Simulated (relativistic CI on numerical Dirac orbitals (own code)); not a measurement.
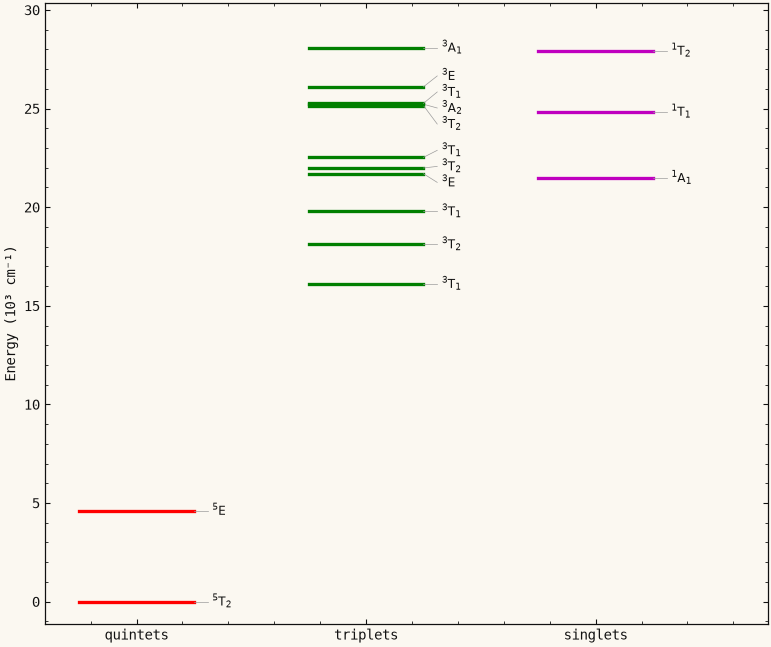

Terms of d⁶ with B = 930 and C = 3,780 cm⁻¹ in a field of Oh symmetry with 10Dq = 4,600 cm⁻¹. Parametric ligand-field model of a d shell (Racah B and C, crystal field, no spin-orbit coupling), computed by exact diagonalisation.

Question: Give the ground term and the d–d bands.

Answer: The ground term is ⁵T₂, high spin, with 2.0 electrons in the e pair. Lowest spin-allowed bands: ⁵E at 4,600 cm⁻¹. Lowest spin-forbidden terms: ³T₁ at 16,100 cm⁻¹ and ³T₂ at 18,100 cm⁻¹.
